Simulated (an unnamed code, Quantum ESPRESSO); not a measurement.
# Sr(111), 5 layers: capacitance across a vacuum gap, part 5 of 6

How does the Fermi level of Sr(111), 5 layers move as charge is added against a counter-electrode?

Quantum ESPRESSO 7.5; plane-wave DFT, PBE, GBRV ultrasoft pseudopotentials; geometry by the unnamed code with PAW datasets.

So far. Step 8 (Ground state: charge 0.096 e): Gauss's law asks for a slope of 180.95 q/A = 1.085 eV/Å in the gap; the run gives 1.089. Step 10 (SCF with pw.x: constant Fermi level -5.0 eV): Gauss's law asks for a slope of 180.95 q/A = 0.515 eV/Å in the gap; the run gives 0.517.

**11. Ground state: constant Fermi level -6.0 eV**

mu1.in

```
&control
  prefix = 'mu1'
  outdir = './out'
  pseudo_dir = './pseudo'
  calculation = 'scf'
  tprnfor = .true.
/
&system
  ibrav = 0
  nat = 5
  ntyp = 1
  ecutwfc = 40
  ecutrho = 200
  occupations = 'smearing'
  smearing = 'mv'
  degauss = 0.02
  assume_isolated = 'esm'
  esm_bc = 'bc3'
  lgcscf = .true.
  gcscf_mu = -6.0
  gcscf_conv_thr = 0.001
/
&electrons
  conv_thr = 1e-09
  mixing_beta = 0.2
  electron_maxstep = 160
  mixing_mode = 'TF'
  diagonalization = 'rmm-davidson'
  diago_rmm_conv = .false.
  diago_full_acc = .true.
/
ATOMIC_SPECIES
  Sr  87.6200  sr_pbe_v1.uspp.F.UPF
CELL_PARAMETERS angstrom
  4.29920922958954 0.00000000000000 0.00000000000000
  2.14960461479477 3.72322440900906 0.00000000000000
  0.00000000000000 0.00000000000000 29.04115854670000
ATOMIC_POSITIONS crystal
  Sr  0.666666666667 0.666666666667 -0.222087677470
  Sr  0.000000000000 0.000000000000 -0.101214757370
  Sr  0.333333333333 0.333333333333 0.019658162730
  Sr  0.666666666667 0.666666666667 0.139210028951
  Sr  -0.000000000000 -0.000000000000 0.256521565443
K_POINTS automatic
  6 6 1 0 0 0
```

Started as:

```bash
$ OMP_NUM_THREADS=1 mpirun -n 4 pw.x -nk 2 -in mu1.in > mu1.out
```

Log:

```text
[banner, memory and clock lines left out]
Program PWSCF v.7.5 starts
[...]
Message from routine iosys:
[...]
Message from routine setup:
[...]
number of electrons       =        50.00
     number of Kohn-Sham states=           30
     kinetic-energy cutoff     =      40.0000  Ry
     charge density cutoff     =     200.0000  Ry
[...]
number of k points=     7  Marzari-Vanderbilt smearing, width (Ry)=  0.0200
[...]
Dense  grid:   149959 G-vectors     FFT dimensions: (  40,  40, 250)
[...]
negative rho (up, down):  3.200E-01 0.000E+00
     Starting wfcs are   65 randomized atomic wfcs
[...]
negative rho (up, down):  3.202E-01 0.000E+00
[...]
estimated scf accuracy    <       0.03847780 Ry
[...]
the Fermi energy          =      -4.13000921 eV
[...]
negative rho (up, down):  3.203E-01 0.000E+00
[...]
estimated scf accuracy    <       0.05966162 Ry
[...]
the Fermi energy          =      -6.17763485 eV
[...]
negative rho (up, down):  3.233E-01 0.000E+00
[...]
estimated scf accuracy    <       0.02775546 Ry
[...]
the Fermi energy          =      -5.33609142 eV
[...]
negative rho (up, down):  3.242E-01 0.000E+00
[...]
estimated scf accuracy    <       0.02385486 Ry
[...]
the Fermi energy          =      -5.32372384 eV
[...]
negative rho (up, down):  3.243E-01 0.000E+00
[...]
estimated scf accuracy    <       0.02166232 Ry
[...]
the Fermi energy          =      -5.85244447 eV
[...]
negative rho (up, down):  3.283E-01 0.000E+00
[...]
estimated scf accuracy    <       0.01806352 Ry
[...]
the Fermi energy          =      -5.87524837 eV
[...]
negative rho (up, down):  3.296E-01 0.000E+00
[...]
estimated scf accuracy    <       0.00225339 Ry
[...]
the Fermi energy          =      -5.90305234 eV
[...]
negative rho (up, down):  3.321E-01 0.000E+00
[...]
estimated scf accuracy    <       0.00315853 Ry
[...]
the Fermi energy          =      -5.81481510 eV
[...]
negative rho (up, down):  3.332E-01 0.000E+00
[...]
estimated scf accuracy    <       0.00074379 Ry
[...]
the Fermi energy          =      -6.06297351 eV
[...]
negative rho (up, down):  3.333E-01 0.000E+00
[...]
estimated scf accuracy    <       0.00017755 Ry
[...]
the Fermi energy          =      -5.94888636 eV
[...]
negative rho (up, down):  3.335E-01 0.000E+00
[...]
estimated scf accuracy    <       0.00026335 Ry
[...]
the Fermi energy          =      -5.92729125 eV
[...]
negative rho (up, down):  3.333E-01 0.000E+00
[...]
estimated scf accuracy    <       0.00007260 Ry
[...]
the Fermi energy          =      -5.96075780 eV
[...]
negative rho (up, down):  3.331E-01 0.000E+00
[...]
estimated scf accuracy    <       0.00008896 Ry
[...]
the Fermi energy          =      -5.96923292 eV
[...]
negative rho (up, down):  3.329E-01 0.000E+00
[...]
estimated scf accuracy    <       0.00003436 Ry
[...]
the Fermi energy          =      -5.97083238 eV
[...]
negative rho (up, down):  3.330E-01 0.000E+00
[...]
estimated scf accuracy    <       0.00001008 Ry
[...]
the Fermi energy          =      -5.96946735 eV
[...]
negative rho (up, down):  3.329E-01 0.000E+00
[...]
estimated scf accuracy    <       0.00001359 Ry
[...]
the Fermi energy          =      -5.96982249 eV
[...]
negative rho (up, down):  3.328E-01 0.000E+00
[...]
estimated scf accuracy    <       0.00000220 Ry
[...]
the Fermi energy          =      -5.98001544 eV
[...]
negative rho (up, down):  3.331E-01 0.000E+00
[...]
estimated scf accuracy    <       0.00000166 Ry
[...]
the Fermi energy          =      -5.98468470 eV
[...]
negative rho (up, down):  3.331E-01 0.000E+00
[...]
estimated scf accuracy    <       0.00000184 Ry
[...]
the Fermi energy          =      -5.98650606 eV
[...]
negative rho (up, down):  3.331E-01 0.000E+00
[...]
estimated scf accuracy    <       0.00000040 Ry
[...]
the Fermi energy          =      -5.99331128 eV
[...]
negative rho (up, down):  3.330E-01 0.000E+00
[...]
estimated scf accuracy    <       0.00000030 Ry
[...]
the Fermi energy          =      -5.99317562 eV
[...]
negative rho (up, down):  3.330E-01 0.000E+00
[...]
estimated scf accuracy    <       0.00000049 Ry
[...]
the Fermi energy          =      -5.99803532 eV
[...]
negative rho (up, down):  3.329E-01 0.000E+00
[...]
estimated scf accuracy    <       0.00000007 Ry
[...]
the Fermi energy          =      -5.99671123 eV
[...]
negative rho (up, down):  3.330E-01 0.000E+00
[...]
estimated scf accuracy    <       0.00000009 Ry
[...]
the Fermi energy          =      -5.99780537 eV
[...]
negative rho (up, down):  3.330E-01 0.000E+00
[...]
estimated scf accuracy    <       0.00000005 Ry
[...]
the Fermi energy          =      -5.99803789 eV
[...]
negative rho (up, down):  3.330E-01 0.000E+00
[...]
estimated scf accuracy    <       0.00000007 Ry
[...]
the Fermi energy          =      -5.99816463 eV
[...]
negative rho (up, down):  3.330E-01 0.000E+00
[...]
estimated scf accuracy    <       0.00000002 Ry
[...]
the Fermi energy          =      -5.99910676 eV
[...]
negative rho (up, down):  3.330E-01 0.000E+00
[...]
estimated scf accuracy    <       0.00000001 Ry
[...]
the Fermi energy          =      -5.99930566 eV
[...]
negative rho (up, down):  3.330E-01 0.000E+00
[...]
estimated scf accuracy    <          6.8E-09 Ry
[...]
the Fermi energy          =      -5.99933504 eV
[...]
negative rho (up, down):  3.330E-01 0.000E+00
[...]
estimated scf accuracy    <          3.6E-09 Ry
[...]
the Fermi energy          =      -5.99955260 eV
[...]
negative rho (up, down):  3.330E-01 0.000E+00
[...]
estimated scf accuracy    <          1.9E-09 Ry
[...]
the Fermi energy          =      -5.99969065 eV
[...]
negative rho (up, down):  3.330E-01 0.000E+00
[...]
estimated scf accuracy    <          2.0E-09 Ry
[...]
the Fermi energy          =      -5.99976129 eV
[...]
negative rho (up, down):  3.330E-01 0.000E+00
[...]
the Fermi energy is    -5.9999 ev
!    total energy              =    -350.68403364 Ry
     estimated scf accuracy    <          6.0E-10 Ry
!    total charge of GC-SCF    =       0.06399750 e
     smearing contrib. (-TS)   =      -0.00469207 Ry
     internal energy E=F+TS    =    -350.67934157 Ry
[...]
one-electron contribution =  -23239.40733472 Ry
     hartree contribution      =   11603.88256956 Ry
     xc contribution           =     -90.53373948 Ry
     ewald contribution        =   11375.40738545 Ry
[...]
convergence has been achieved in  33 iterations
     negative rho (up, down):  3.330E-01 0.000E+00
[...]
Total force =     0.003223     Total SCF correction =     0.000761
[...]
```

Numbers from this step:

| Quantity | Value |
| --- | --- |
| Fermi energy | -6.000 eV |
| charge found by GC-SCF | 0.06400 e |
| vacuum line at the lower end of the cell, over the Fermi level | 2.662 eV |
| slope of the potential above | 0.7260 eV/Å |
| vacuum line at the upper end of the cell, over the Fermi level | 6.001 eV |

Gauss's law asks for a slope of 180.95 q/A = 0.723 eV/Å in the gap; the run gives 0.726.

**12. SCF with pw.x: between two electrodes with a field of 0.002 Ry/bohr**

bc2 puts electrodes at both ends of the cell; esm_efield times the cell length sets the bias between them, and the slab stays neutral.

bc2.in

```
&control
  prefix = 'bc2'
  outdir = './out'
  pseudo_dir = './pseudo'
  calculation = 'scf'
  tprnfor = .true.
/
&system
  ibrav = 0
  nat = 5
  ntyp = 1
  ecutwfc = 40
  ecutrho = 200
  occupations = 'smearing'
  smearing = 'mv'
  degauss = 0.02
  assume_isolated = 'esm'
  esm_bc = 'bc2'
  esm_efield = 0.002
/
&electrons
  conv_thr = 1e-07
  mixing_beta = 0.4
  electron_maxstep = 120
  mixing_mode = 'local-TF'
/
ATOMIC_SPECIES
  Sr  87.6200  sr_pbe_v1.uspp.F.UPF
CELL_PARAMETERS angstrom
  4.29920922958954 0.00000000000000 0.00000000000000
  2.14960461479477 3.72322440900906 0.00000000000000
  0.00000000000000 0.00000000000000 29.04115854670000
ATOMIC_POSITIONS crystal
  Sr  0.666666666667 0.666666666667 -0.239304621457
  Sr  0.000000000000 0.000000000000 -0.118431701357
  Sr  0.333333333333 0.333333333333 0.002441218743
  Sr  0.666666666667 0.666666666667 0.121993084965
  Sr  -0.000000000000 -0.000000000000 0.239304621457
K_POINTS automatic
  6 6 1 0 0 0
```

Started as:

```bash
$ OMP_NUM_THREADS=1 mpirun -n 4 pw.x -nk 2 -in bc2.in > bc2.out
```

Log:

```text
[banner, memory and clock lines left out]
Program PWSCF v.7.5 starts
[citation notice left out]

[...]
Message from routine setup:
[...]
bravais-lattice index     =            0
     lattice parameter (alat)  =       8.1243  a.u.
     unit-cell volume          =    3137.0276 (a.u.)^3
     number of atoms/cell      =            5
     number of atomic types    =            1
     number of electrons       =        50.00
     number of Kohn-Sham states=           30
     kinetic-energy cutoff     =      40.0000  Ry
     charge density cutoff     =     200.0000  Ry
     scf convergence threshold =      1.0E-07
     mixing beta               =       0.4000
     number of iterations used =            8  local-TF  mixing
     Exchange-correlation= SLA  PW   PBE  PBE
                           (   1   4   3   4   0   0   0)

     Effective Screening Medium Method
     Boundary Conditions: Metal-Slab-Metal
     total charge in unit cell        =   0.0000
     field strength                   =   0.0020 Ry/a.u.
     grid points for fit at edges     =        4

[...]
PseudoPot. # 1 for Sr read from file:
     ./pseudo/sr_pbe_v1.uspp.F.UPF
     Pseudo is Ultrasoft + core correction, Zval = 10.0
     Generated by new atomic code, or converted to UPF format
     Using radial grid of  883 points,  6 beta functions with:
                l(1) =   0
                l(2) =   0
                l(3) =   1
                l(4) =   1
                l(5) =   2
                l(6) =   2
     Q(r) pseudized with  6 coefficients,  rinner =    1.400   1.400   1.400
                                                       1.400   1.400

     atomic species   valence    mass     pseudopotential
     Sr               10.00    87.62000     Sr( 1.00)

      6 Sym. Ops. (no inversion) found

[...]
number of k points=     7  Marzari-Vanderbilt smearing, width (Ry)=  0.0200
[...]
Dense  grid:   149959 G-vectors     FFT dimensions: (  40,  40, 250)

     Smooth grid:   107357 G-vectors     FFT dimensions: (  36,  36, 225)

     Check: negative core charge=   -0.000001

     Initial potential from superposition of free atoms

     starting charge      49.8317, renormalised to      50.0000

     negative rho (up, down):  3.213E-01 0.000E+00
     Starting wfcs are   65 randomized atomic wfcs

     Self-consistent Calculation

     iteration #  1     ecut=    40.00 Ry     beta= 0.40
     Davidson diagonalization with overlap
     ethr =  1.00E-02,  avg # of iterations =  2.0

     negative rho (up, down):  3.229E-01 0.000E+00

     total energy              =    -350.66045274 Ry
     estimated scf accuracy    <       1.40537402 Ry

     iteration #  2     ecut=    40.00 Ry     beta= 0.40
[...]
negative rho (up, down):  3.262E-01 0.000E+00

[...]
total energy              =    -350.61367360 Ry
     estimated scf accuracy    <       0.75898584 Ry

     iteration #  3     ecut=    40.00 Ry     beta= 0.40
[...]
negative rho (up, down):  3.289E-01 0.000E+00

[...]
total energy              =    -350.62246058 Ry
     estimated scf accuracy    <       0.12762422 Ry

     iteration #  4     ecut=    40.00 Ry     beta= 0.40
[...]
negative rho (up, down):  3.298E-01 0.000E+00

[...]
total energy              =    -350.64352260 Ry
     estimated scf accuracy    <       0.52560237 Ry

     iteration #  5     ecut=    40.00 Ry     beta= 0.40
[...]
negative rho (up, down):  3.311E-01 0.000E+00

[...]
total energy              =    -350.65636065 Ry
     estimated scf accuracy    <       0.01053380 Ry

     iteration #  6     ecut=    40.00 Ry     beta= 0.40
[...]
c_bands:  3 eigenvalues not converged
     c_bands:  4 eigenvalues not converged
     c_bands:  2 eigenvalues not converged
[...]
negative rho (up, down):  3.307E-01 0.000E+00

[...]
total energy              =    -350.68074887 Ry
     estimated scf accuracy    <       0.09021804 Ry

[...]
iteration # 43     ecut=    40.00 Ry     beta= 0.40
[...]
negative rho (up, down):  3.344E-01 0.000E+00

[...]
total energy              =    -350.67651889 Ry
     estimated scf accuracy    <       0.00000089 Ry

     iteration # 44     ecut=    40.00 Ry     beta= 0.40
[...]
c_bands:  1 eigenvalues not converged
[...]
negative rho (up, down):  3.344E-01 0.000E+00

[...]
total energy              =    -350.67651296 Ry
     estimated scf accuracy    <       0.00000049 Ry

     iteration # 45     ecut=    40.00 Ry     beta= 0.40
[...]
negative rho (up, down):  3.343E-01 0.000E+00

[...]
total energy              =    -350.67651589 Ry
     estimated scf accuracy    <       0.00000021 Ry

     iteration # 46     ecut=    40.00 Ry     beta= 0.40
[...]
c_bands:  2 eigenvalues not converged
[...]
negative rho (up, down):  3.343E-01 0.000E+00

[...]
End of self-consistent calculation

          k = 0.0000 0.0000 0.0000 ( 13449 PWs)   bands (ev):

   -38.9234 -38.8771 -38.5620 -38.5547 -38.5067 -20.9642 -20.9221 -20.7976
   -20.7976 -20.7548 -20.7548 -20.6103 -20.5331 -20.4746 -20.4746 -20.4669
   -20.4621 -20.4621 -20.4170 -20.4170  -5.4628  -5.1602  -4.6468  -3.9948
    -3.3583  -1.8654  -1.6450  -1.2604  -0.8117  -0.2684

          k = 0.0000 0.1925 0.0000 ( 13358 PWs)   bands (ev):

   -38.9213 -38.8750 -38.5596 -38.5529 -38.5046 -20.9589 -20.9165 -20.8324
   -20.8059 -20.7901 -20.7631 -20.6002 -20.5385 -20.5047 -20.4958 -20.4842
   -20.4694 -20.4672 -20.4484 -20.4249  -5.0832  -4.7891  -4.2856  -3.6391
    -2.9923  -1.8410  -1.5332  -1.1804  -0.8209  -0.4431

[...]
the Fermi energy is    -1.9299 ev

!    total energy              =    -350.67651421 Ry
     estimated scf accuracy    <       0.00000004 Ry
     smearing contrib. (-TS)   =      -0.00505098 Ry
     internal energy E=F+TS    =    -350.67146323 Ry

     The total energy is F=E-TS. E is the sum of the following terms:
     one-electron contribution =   -9278.94835282 Ry
     hartree contribution      =    4631.14421712 Ry
     xc contribution           =     -90.54943891 Ry
     ewald contribution        =    4387.68211138 Ry

     convergence has been achieved in  46 iterations

     negative rho (up, down):  3.343E-01 0.000E+00

     Forces acting on atoms (cartesian axes, Ry/au):

     atom    1 type  1   force =     0.00000000    0.00000000    0.00260225
     atom    2 type  1   force =     0.00000000    0.00000000   -0.00174613
     atom    3 type  1   force =     0.00000000    0.00000000   -0.00107755
     atom    4 type  1   force =     0.00000000    0.00000000   -0.00014235
     atom    5 type  1   force =     0.00000000    0.00000000    0.00062075

     Total force =     0.003375     Total SCF correction =     0.000654
     SCF correction compared to forces is large: reduce conv_thr to get better values

[...]
```

This step gave:

```
Fermi energy                                                   : -1.930 eV
slope of the potential below                                   : -0.1545 eV/Å
vacuum line at the lower end of the cell, over the Fermi level : 3.425 eV
slope of the potential above                                   : -0.1487 eV/Å
vacuum line at the upper end of the cell, over the Fermi level : 1.935 eV
```

The potential energy, planar mean oscillates, so the rows of the table below give means over windows of 3.55 Å about each position, cut where the curve ends. Its maxima inside the range that stand out by 2 % of the span (Å: eV): -5.2: 1.61, -1.6: 1.63, 1.9: 1.57, 5.2: 1.46, 10.3: 2.49. Its minima: -7.0: -14.9, -3.5: -14.7, 0.1: -14.7, 3.5: -14.6, 7.0: -14.9.

Electrostatic potential energy of an electron; zero at the Fermi level. Potential energy, planar mean against z; means over each step:

| z (Å) | potential energy, planar mean (eV) |
| --- | --- |
| -12.74 | 3.15 |
| -9.20 | 1.03 |
| -5.65 | -4.12 |
| -2.10 | -4.07 |
| 1.45 | -4.22 |
| 5.00 | -4.54 |
| 8.55 | -1.83 |
| 12.10 | 2.29 |

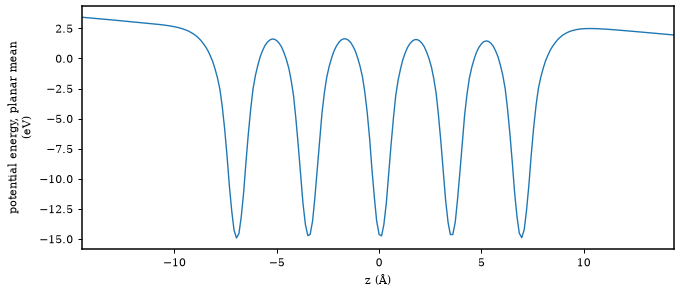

Potential energy, planar mean against z.

The set field of 0.051 V/Å over 29.0 Å is a bias of 1.49 V; the two ends of the cell differ by 1.49 eV. The slope in the vacuum is 0.149 eV/Å in size, more than the set field, because the slab carries little of the drop.

(Part 5 of 6 ends here.)

[Logs are printed without paths, hosts, clocks, repeated set-up lines and the standing remarks that a program may print on its own settings, such as how far it seeks lower states.]

[Hosts, paths, dates, database ids (printed as entryN), source tags and the programs' standing remarks are cut or masked in the printed files.]

[Maps of the electrostatic potential energy from the unnamed code leave out the sawtooth potential of an applied field or a dipole correction, so their vacuum need not be flat; planar profiles and work functions include it.]
